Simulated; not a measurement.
**Geometry relaxation, with input and output: W5S8 (part 1 of 2)**

The run: geometry relaxation of W5S8 (slab, 13 atoms in the cell). Method and program: DFT PBE+D3(BJ), scalar-relativistic, plane waves, PAW, PAW set soft_1, spin-polarised.

The input holds or restrains some coordinates. Forces given for the steps count only the free coordinates. Figures and captions count atoms from 1; the log counts them from 0 in places.

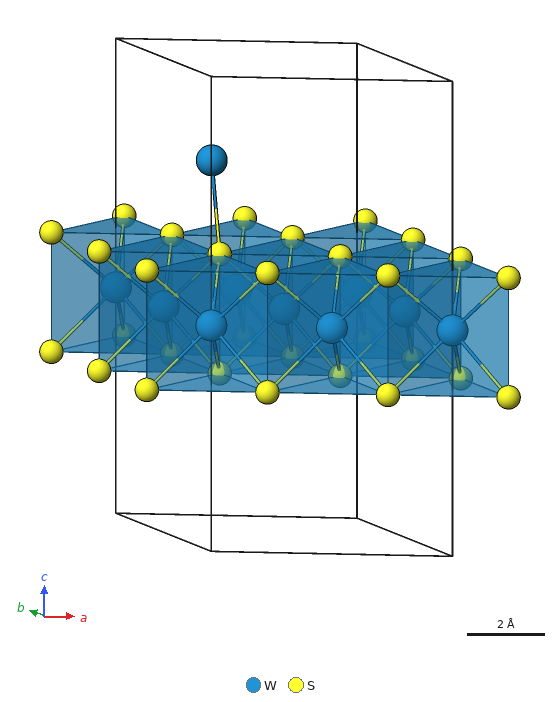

Fig. 1: The input geometry (polyhedral view of the cell of the calculation, with the vacuum cut short, seen slightly off an axis; polyhedra are completed across the faces of the cell). An atom can appear more than once, as a periodic image.

## Key numbers

```csv
quantity,value
outcome,converged under the restraints of the input
electrons treated,118
free energy,−59152.4969 eV
"work function, top face",3.79 eV
"work function, bottom face",4.12 eV
Fermi energy,2.280 eV
gap on the k-point mesh,none (metallic)
net moment of the cell,5.92 μB
integrated absolute moment,5.93 μB
final volume,645.03 Å³
work function (upper face),3.79 eV
"largest force (length of the vector) at the end, held atoms and coordinates included",0.259 eV/Å
hardware,"4 threads of Arm Neoverse N1, 98 GiB of memory available, shared host"
wall time,3.9 min (CPU time 15 min)
peak memory,2.2 GiB
```

Spin–orbit coupling is left out, which matters for W.

## Input file
```yaml
crystal:
  lattice:
    - [6.3191972961, 0.0, 0.0]
    - [-3.159598648, 5.4725853899, 0.0]
    - [0.0, 0.0, 18.6518826273]
  atoms:
    - { symbol: W, position: [0.0, 0.0, 0.2989479092] }
    - { symbol: W, position: [0.0, 0.5, 0.2989479092] }
    - { symbol: W, position: [0.5, 0.0, 0.2989479092] }
    - { symbol: W, position: [0.5, 0.5, 0.2989479092] }
    - { symbol: S, position: [0.1666666667, 0.3333333333, 0.3834402548] }
    - { symbol: S, position: [0.1666666667, 0.8333333333, 0.3834402548] }
    - { symbol: S, position: [0.6666666667, 0.3333333333, 0.3834402548] }
    - { symbol: S, position: [0.6666666667, 0.8333333333, 0.3834402548] }
    - { symbol: S, position: [0.1666666667, 0.3333333333, 0.2144555635] }
    - { symbol: S, position: [0.1666666667, 0.8333333333, 0.2144555635] }
    - { symbol: S, position: [0.6666666667, 0.3333333333, 0.2144555635] }
    - { symbol: S, position: [0.6666666667, 0.8333333333, 0.2144555635] }
    - { symbol: W, position: [0.1666666667, 0.4166666667, 0.511459459], spin: 4.0 }
basis:
  ecutwfc: 420
kpoints:
  mp_grid: { grid: [6, 6, 1] }
hamiltonian:
  xc: pbe
  pseudopotentials: { kind: paw, paw: { folder: soft_1 } }
  dispersion: d3bj
scf:
  occupations: { method: gaussian, width: 0.05 }
output:
  forces: true
  eigenvalues: true
  populations: true
magnetization:
  spin_polarized: true
relax:
  adjacent_minimum: "off"
  f_tol: 0.025
  max_steps: 16
  constraints:
    - { sites: [0, 1, 2, 3, 4, 5, 6, 7, 8, 9, 10, 11] }
    - { sites: [12], fix: xy }
efield:
  axis: 3
  dipole_correction: true
  ramp_width: 0.04
```

Run as:
```bash
dft run input.yaml --threads 4 --pin off --max-ram 12288MiB --backend cpu --events-out ev --progress --plain --runs-dir out
```

## Log
```
Engine: dft, aarch64-unknown-linux-gnu
Pseudopotentials: kind: paw
Pseudopotential: W, paw, valence charge 14, recommended cutoff 420 eV (normal), [file]
Pseudopotential: S, paw, valence charge 6, recommended cutoff 420 eV (normal), [file]
Functional definition: PBE
  parameter kappa = 0.804
  parameter beta = 0.06672455060314922
  exchange = pbe_x(kappa = kappa, mu = beta*pi^2/3)
  correlation = pbe_c(beta = beta)
Crystal: 13 atoms, lattice volume = 645.026 Å³
Basis set: ecut = 420 eV, 12639 PW (Γ), exchange–correlation on 90×90×250 points (8 copies of the dense FFT grid, shifted against one another)
Bands: 74, of which v1, the nominal top of the filled ones, is band 59 counted from 1 (58 counted from 0)
Symmetry: 1 space group operations
k-points: 20 of 36 (time reversal used)
Non-local potential: W, projectors of the file, l = 0: 3, l = 1: 2, l = 2: 2, l = 3: 1
Non-local potential: S, projectors of the file, l = 0: 2, l = 1: 2, l = 2: 1
PAW form: soft (Blöchl's): semilocal exchange-correlation on the pseudo side does not see the compensation charge
PAW one-centre angular grid: W, 590 points (default); XC on 64 Gauss nodes
PAW one-centre angular grid: S, 110 points (default); XC on 64 Gauss nodes
Initial density: superposition of atomic densities (neutral atoms: chi_scale 0, normalization atom)
Starting moments: Σ|m| = 4 μB on 1 of 13 sites
Initial wavefunctions: pseudopotential atomic-orbital guess
Functional: x = pbe(κ = 0.804, μ = 0.2195149727645171), c = pbe(β = 0.06672455060314922)
SCF iter   1: F=—  HF=-59153.963700 eV  |F-HF|=—  |Δ(HF+E_count)|=         —  Δρ=1.45e-2 (↑1.45e-2 ↓1.39e-2)  dr2=8.37e0  dr2_m=1.02e-1  M=4.831 μB ∫|m|=4.847 μB  β_m=1.00  ethr=3.10e-3  p=0.000 e·Å  D=2.01e-7 V/Å  ΔV_dip=-0.00 eV  dr2_dipole=1.06e0  V_vac-E_F(+/−)=4.95/4.95 eV  ⟨swp⟩=8.4  Hψ=15298  notcnv=0
Mixer restart at iter 1: flushing history
efield: sawtooth ramp at fractional position 0.8430 (placed from the atoms, in the widest stretch of the axis that holds none; the zero of the levels goes with the place), width 0.0400; the density the first Hamiltonian is built on has a dipole p = 0.000 e·Å; the dipole correction subtracts the counter field D = 2.01e-7 V/Å, which shifts the + side's vacuum level by -0.00 eV against the − side's; the planar-averaged density in the ramp window peaks in size at 3.0e-7 e/Å³
preconditioner: auto → LDOS  [metal: Δε(μ)=0.036 eV  Ē_g=8.308 eV  σ=0.050 eV  W_gap=0.38  n_scr=96 (ndim 8)  ℏωp=12.9 eV  f_vac=0.567  D(μ)=5.63/eV (n_scr^D=24)]
spin=Collinear: LDOS preconditioning applied to the charge; magnetization (m = ρ↑ − ρ↓) channel mixes plain (no charge-response kernel on spin).
SCF iter   2: F=—  HF=-59152.914757 eV  |F-HF|=—  |Δ(HF+E_count)|=    1.05e0  Δρ=8.38e-3 (↑8.25e-3 ↓8.38e-3)  dr2=3.93e0  dr2_m=2.65e-3  M=4.989 μB ∫|m|=5.028 μB  β_m=0.46  ethr=3.10e-3  p=-0.009 e·Å  D=-2.66e-3 V/Å  ΔV_dip=0.05 eV  dr2_dipole=9.09e-1  V_vac-E_F(+/−)=4.55/4.50 eV  ⟨swp⟩=2.3  Hψ=4908  notcnv=0  defer=288
density mixer auto → msr1: a metal under ldos (density of states about μ 0.86 of a free-electron gas's, 96 screened modes)
SCF iter   3: F=—  HF=-59152.343779 eV  |F-HF|=—  |Δ(HF+E_count)|=   5.71e-1  Δρ=3.95e-3 (↑3.49e-3 ↓3.95e-3)  dr2=6.34e-1  dr2_m=4.08e-2  M=5.218 μB ∫|m|=5.274 μB  β_m=0.65  ethr=3.10e-3  p=0.055 e·Å  D=1.55e-2 V/Å  ΔV_dip=-0.29 eV  dr2_dipole=2.41e-1  V_vac-E_F(+/−)=3.83/4.11 eV  ⟨swp⟩=3.3  Hψ=4921  notcnv=0  defer=288
SCF iter   4: F=—  HF=-59152.432016 eV  |F-HF|=—  |Δ(HF+E_count)|=   8.82e-2  Δρ=2.83e-3 (↑2.83e-3 ↓1.70e-3)  dr2=8.69e-2  dr2_m=2.41e-2  M=5.626 μB ∫|m|=5.644 μB  β_m=0.64  ethr=5.37e-4  p=0.131 e·Å  D=3.67e-2 V/Å  ΔV_dip=-0.68 eV  dr2_dipole=3.60e-3  V_vac-E_F(+/−)=3.56/4.25 eV  ⟨swp⟩=3.1  Hψ=4664  notcnv=0  defer=312
SCF iter   5: F=—  HF=-59152.480469 eV  |F-HF|=—  |Δ(HF+E_count)|=         —  Δρ=2.99e-3 (↑2.99e-3 ↓1.21e-3)  dr2=1.26e-1  dr2_m=2.10e-2  M=5.875 μB ∫|m|=5.885 μB  β_m=0.64  ethr=7.36e-5  p=0.120 e·Å  D=3.38e-2 V/Å  ΔV_dip=-0.63 eV  dr2_dipole=1.89e-2  V_vac-E_F(+/−)=3.59/4.22 eV  ⟨swp⟩=2.8  Hψ=5117  notcnv=0  defer=312
SCF iter   6: F=—  HF=-59152.496075 eV  |F-HF|=—  |Δ(HF+E_count)|=   1.56e-2  Δρ=1.73e-3 (↑1.73e-3 ↓8.45e-4)  dr2=8.85e-2  dr2_m=4.20e-3  M=5.940 μB ∫|m|=5.951 μB  β_m=0.77  ethr=7.36e-5  p=0.100 e·Å  D=2.81e-2 V/Å  ΔV_dip=-0.52 eV  dr2_dipole=1.53e-2  V_vac-E_F(+/−)=3.68/4.21 eV  ⟨swp⟩=2.6  Hψ=4888  notcnv=0  defer=313
SCF iter   7: F=—  HF=-59152.505203 eV  |F-HF|=—  |Δ(HF+E_count)|=   9.13e-3  Δρ=1.34e-3 (↑1.34e-3 ↓1.06e-3)  dr2=1.14e-1  dr2_m=1.09e-3  M=5.943 μB ∫|m|=5.955 μB  β_m=0.61  ethr=7.36e-5  p=0.082 e·Å  D=2.29e-2 V/Å  ΔV_dip=-0.43 eV  dr2_dipole=7.73e-3  V_vac-E_F(+/−)=3.75/4.17 eV  ⟨swp⟩=2.8  Hψ=4529  notcnv=0  defer=313
SCF iter   8: F=—  HF=-59152.489879 eV  |F-HF|=—  |Δ(HF+E_count)|=   1.53e-2  Δρ=3.23e-4 (↑2.66e-4 ↓3.23e-4)  dr2=5.76e-3  dr2_m=1.11e-4  M=5.943 μB ∫|m|=5.956 μB  β_m=0.59  ethr=7.36e-5  p=0.056 e·Å  D=1.58e-2 V/Å  ΔV_dip=-0.29 eV  dr2_dipole=5.13e-4  V_vac-E_F(+/−)=3.80/4.09 eV  ⟨swp⟩=2.4  Hψ=4278  notcnv=0  defer=318
SCF iter   9: F=—  HF=-59152.491452 eV  |F-HF|=—  |Δ(HF+E_count)|=   1.57e-3  Δρ=1.95e-4 (↑1.95e-4 ↓1.87e-4)  dr2=1.51e-3  dr2_m=1.32e-4  M=5.945 μB ∫|m|=5.959 μB  β_m=0.56  ethr=4.88e-6  p=0.062 e·Å  D=1.74e-2 V/Å  ΔV_dip=-0.32 eV  dr2_dipole=2.61e-4  V_vac-E_F(+/−)=3.80/4.13 eV  ⟨swp⟩=2.4  Hψ=4627  notcnv=0  defer=317
SCF iter  10: F=—  HF=-59152.495376 eV  |F-HF|=—  |Δ(HF+E_count)|=   3.92e-3  Δρ=9.95e-5 (↑9.95e-5 ↓9.11e-5)  dr2=1.55e-4  dr2_m=3.73e-5  M=5.934 μB ∫|m|=5.948 μB  β_m=0.54  ethr=1.28e-6  p=0.061 e·Å  D=1.71e-2 V/Å  ΔV_dip=-0.32 eV  dr2_dipole=1.84e-6  V_vac-E_F(+/−)=3.80/4.12 eV  ⟨swp⟩=2.5  Hψ=4647  notcnv=0  defer=317
SCF iter  11: F=—  HF=-59152.496664 eV  |F-HF|=—  |Δ(HF+E_count)|=   1.29e-3  Δρ=3.92e-5 (↑3.92e-5 ↓3.83e-5)  dr2=3.53e-5  dr2_m=4.65e-6  M=5.926 μB ∫|m|=5.941 μB  β_m=0.50  ethr=1.32e-7  p=0.062 e·Å  D=1.74e-2 V/Å  ΔV_dip=-0.32 eV  dr2_dipole=7.30e-7  V_vac-E_F(+/−)=3.79/4.12 eV  ⟨swp⟩=3.2  Hψ=5416  notcnv=0  defer=317
SCF iter  12: F=—  HF=-59152.496779 eV  |F-HF|=—  |Δ(HF+E_count)|=   1.15e-4  Δρ=1.67e-5 (↑1.59e-5 ↓1.67e-5)  dr2=4.97e-6  dr2_m=7.84e-7  M=5.924 μB ∫|m|=5.939 μB  β_m=0.55  ethr=1.32e-8  p=0.062 e·Å  D=1.75e-2 V/Å  ΔV_dip=-0.33 eV  dr2_dipole=1.66e-8  V_vac-E_F(+/−)=3.79/4.12 eV  ⟨swp⟩=15.0  Hψ=17636  notcnv=0
SCF iter  13: F=-59152.496797 eV  HF=-59152.496796 eV  |F-HF|=1.08e-6  |Δ(HF+E_count)|=   1.67e-5  Δρ=7.34e-6 (↑7.34e-6 ↓5.59e-6)  dr2=1.06e-6  dr2_m=1.25e-7  M=5.923 μB ∫|m|=5.938 μB  ethr=4.21e-9  p=0.063 e·Å  D=1.76e-2 V/Å  ΔV_dip=-0.33 eV  dr2_dipole=6.16e-8  V_vac-E_F(+/−)=3.79/4.12 eV  ⟨swp⟩=5.3  Hψ=11666  notcnv=0
SCF 1 converged in 13 iterations: F = -59152.496797 eV  dr2 = 1.06e-6
  greatest PAW one-centre occupation: 0.999 electrons in one spin orbital (limit 2), on the W atom at site 2 (counted from 0), in its partial waves of l = 0
relax step   1: F+E_penalty+E_count = -59152.49679678 eV  Δ(F+E_penalty+E_count) = +0.000e0 eV  max|allowed force component| = 3.205e-2 eV/Å  Δτ_max = 0.0000 Å  (13 SCF iters, dr2 threshold 1.56e-5 eV, accepted)
Initial density: handed on by an earlier stage of this run
Starting moments: Σ|m| = 4 μB on 1 of 13 sites; this step starts from the density that it was given
Initial wavefunctions: those handed on with the density
iter 1 solved again at ethr=3.13e-8 eV; its pass at ethr=3.10e-3 eV (dr2=3.69e-5 eV) is discarded
SCF iter   1: F=—  HF=-59152.496730 eV  |F-HF|=—  |Δ(HF+E_count)|=         —  Δρ=1.83e-4 (↑1.83e-4 ↓1.71e-4)  dr2=3.64e-5  dr2_m=1.77e-4  M=5.922 μB ∫|m|=5.937 μB  β_m=1.00  ethr=3.13e-8  p=0.063 e·Å  D=1.76e-2 V/Å  ΔV_dip=-0.33 eV  dr2_dipole=1.93e-6  V_vac-E_F(+/−)=3.79/4.12 eV  ⟨swp⟩=2.8  Hψ=9006  notcnv=0  defer=2
efield: sawtooth ramp at fractional position 0.8430 (handed on by an earlier solve), width 0.0400; the density the first Hamiltonian is built on has a dipole p = 0.063 e·Å; the dipole correction subtracts the counter field D = 1.76e-2 V/Å, which shifts the + side's vacuum level by -0.33 eV against the − side's; the planar-averaged density in the ramp window peaks in size at 4.3e-6 e/Å³
preconditioner: auto → LDOS  [metal: Δε(μ)=0.025 eV  Ē_g=8.040 eV  σ=0.050 eV  W_gap=0.28  n_scr=64 (ndim 8)  ℏωp=12.9 eV  f_vac=0.578  D(μ)=2.01/eV (n_scr^D=4)]
spin=Collinear: LDOS preconditioning applied to the charge; magnetization (m = ρ↑ − ρ↓) channel mixes plain (no charge-response kernel on spin).
SCF iter   2: F=—  HF=-59152.496893 eV  |F-HF|=—  |Δ(HF+E_count)|=   1.64e-4  Δρ=4.41e-5 (↑4.41e-5 ↓2.62e-5)  dr2=4.93e-5  dr2_m=2.18e-6  M=5.919 μB ∫|m|=5.934 μB  β_m=0.32  ethr=3.08e-8  p=0.063 e·Å  D=1.76e-2 V/Å  ΔV_dip=-0.33 eV  dr2_dipole=1.04e-5  V_vac-E_F(+/−)=3.79/4.12 eV  ⟨swp⟩=2.8  Hψ=5325  notcnv=0  defer=1
density mixer auto → msr1: a metal under ldos (density of states about μ 0.60 of a free-electron gas's, 96 screened modes)
SCF iter   3: F=—  HF=-59152.496891 eV  |F-HF|=—  |Δ(HF+E_count)|=   2.05e-6  Δρ=2.70e-5 (↑2.70e-5 ↓1.77e-5)  dr2=1.70e-5  dr2_m=9.08e-7  M=5.920 μB ∫|m|=5.934 μB  β_m=0.52  ethr=3.08e-8  p=0.063 e·Å  D=1.76e-2 V/Å  ΔV_dip=-0.33 eV  dr2_dipole=3.75e-6  V_vac-E_F(+/−)=3.79/4.12 eV  ⟨swp⟩=1.9  Hψ=3159  notcnv=0  defer=2
SCF iter   4: F=—  HF=-59152.496891 eV  |F-HF|=—  |Δ(HF+E_count)|=   1.96e-7  Δρ=5.46e-6 (↑5.16e-6 ↓5.46e-6)  dr2=1.55e-6  dr2_m=6.13e-8  M=5.920 μB ∫|m|=5.934 μB  β_m=0.59  ethr=1.44e-8  p=0.063 e·Å  D=1.77e-2 V/Å  ΔV_dip=-0.33 eV  dr2_dipole=5.53e-7  V_vac-E_F(+/−)=3.79/4.12 eV  ⟨swp⟩=2.1  Hψ=4635  notcnv=0  defer=2
SCF iter   5: F=—  HF=-59152.496892 eV  |F-HF|=—  |Δ(HF+E_count)|=   7.75e-7  Δρ=2.74e-6 (↑2.57e-6 ↓2.74e-6)  dr2=3.30e-7  dr2_m=2.16e-8  M=5.920 μB ∫|m|=5.934 μB  β_m=0.55  ethr=1.31e-9  p=0.063 e·Å  D=1.78e-2 V/Å  ΔV_dip=-0.33 eV  dr2_dipole=3.26e-8  V_vac-E_F(+/−)=3.79/4.12 eV  ⟨swp⟩=2.5  Hψ=4308  notcnv=0  defer=2
SCF iter   6: F=—  HF=-59152.496892 eV  |F-HF|=—  |Δ(HF+E_count)|=   1.33e-7  Δρ=2.01e-6 (↑2.01e-6 ↓1.46e-6)  dr2=1.27e-7  dr2_m=9.40e-9  M=5.920 μB ∫|m|=5.934 μB  β_m=0.51  ethr=2.80e-10  p=0.063 e·Å  D=1.77e-2 V/Å  ΔV_dip=-0.33 eV  dr2_dipole=1.44e-8  V_vac-E_F(+/−)=3.79/4.12 eV  ⟨swp⟩=2.0  Hψ=4048  notcnv=0  defer=2
SCF iter   7: F=-59152.496892 eV  HF=-59152.496892 eV  |F-HF|=3.48e-8  |Δ(HF+E_count)|=   5.74e-8  Δρ=1.16e-6 (↑1.16e-6 ↓6.63e-7)  dr2=1.22e-8  dr2_m=3.65e-9  M=5.920 μB ∫|m|=5.934 μB  ethr=8.47e-11  p=0.063 e·Å  D=1.77e-2 V/Å  ΔV_dip=-0.33 eV  dr2_dipole=3.44e-11  V_vac-E_F(+/−)=3.79/4.12 eV  ⟨swp⟩=9.5  Hψ=11350  notcnv=0
SCF 2 converged in 7 iterations: F = -59152.496892 eV  dr2 = 1.22e-8
relax step   2: F+E_penalty+E_count = -59152.49689237 eV  Δ(F+E_penalty+E_count) = -9.559e-5 eV  max|allowed force component| = 1.142e-2 eV/Å  Δτ_max = 0.0044 Å  (7 SCF iters, accepted)
```

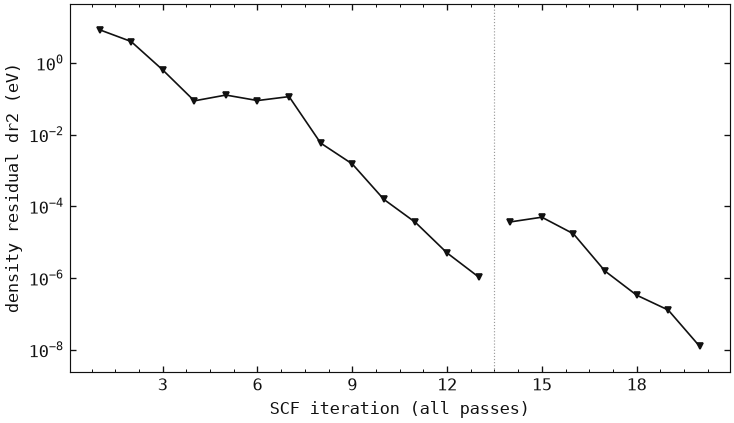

Fig. 2: Convergence of the self-consistent field: density residual dr2 against the SCF iteration. The dotted lines part the SCF passes of the relaxation: geometry steps, rejected trials and re-solves on a re-selected basis. The passes take 13 and 7 iterations.
